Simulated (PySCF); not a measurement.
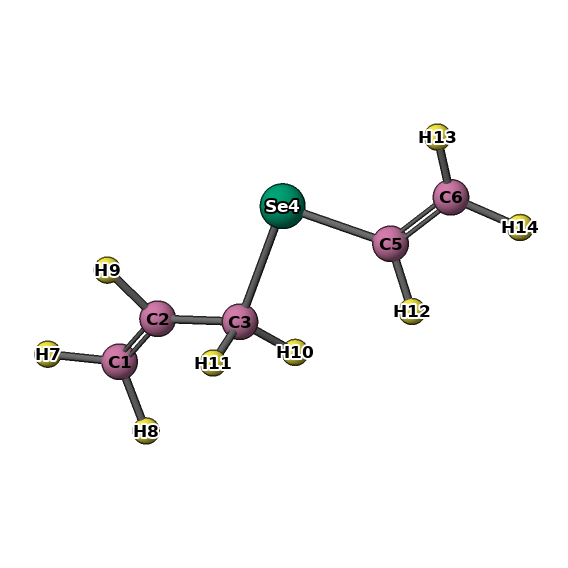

The questions are on isotropic NMR shieldings of the H atoms. Geometry: a frame of a GFN2-xTB molecular-dynamics simulation, not a minimum. Properties computed with GIAO PBE0/pcSseg-1 NMR shielding, non-relativistic, gas phase (PySCF 2.14.0).

Question: Which H atom is the most shielded (lowest chemical shift)?

Answer: H10 (27.67 ppm).

Question: Which H atom is the least shielded (highest chemical shift)?

Answer: H9 (24.78 ppm).

Question: How wide is the range of H shifts?

Answer: 2.89 ppm.

Give the isotropic NMR shieldings of the H atoms atom by atom.

```csv
atom,σ (ppm)
H7,25.56
H8,25.36
H9,24.78
H10,27.67
H11,27.17
H12,24.84
H13,26.08
H14,24.95
```

Time and hardware: the PBE0/pcSseg-1 NMR shielding run behind this (14 atoms in its input) took 44 s on one thread (processor not recorded).
